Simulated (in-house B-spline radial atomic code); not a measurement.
The closed-shell system Ru²⁶⁺, [Ne] 3s2 3p6. All runs are linear response, scalar-relativistic (spin-free X2C), without spin-orbit coupling, computed with an in-house B-spline radial code. Wanted, and plotted below: the lowest ¹P (full response) and ³P (Tamm-Dancoff) excitations, 3p→3d, by B3LYP, B97-1, PBE, TDHF and exchange-only LDA.

The ¹P energy runs from 175.8 eV (TDHF) to 177.6 eV (PBE), the ³P energy from 131.4 eV (TDHF) to 133.6 eV (PBE). The gap between the two (full singlet less Tamm-Dancoff triplet) is smallest for B97-1 (43.8 eV) and largest for TDHF (44.4 eV).

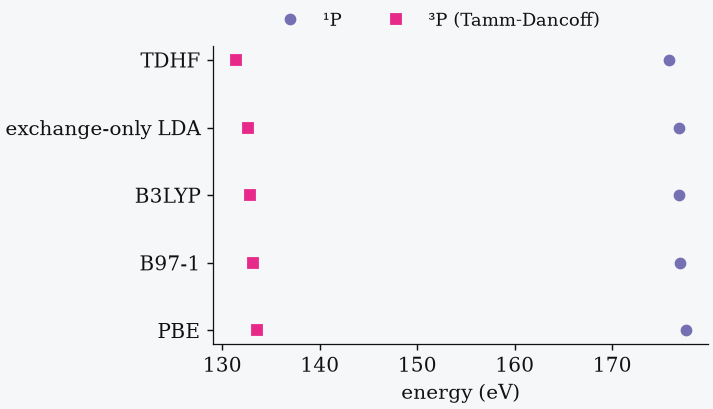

Time and hardware: 5 timed runs behind this took 0.5 to 0.9 s of wall time each (median 0.8 s), on one thread of Arm Neoverse N1. The hosts were shared with other jobs.
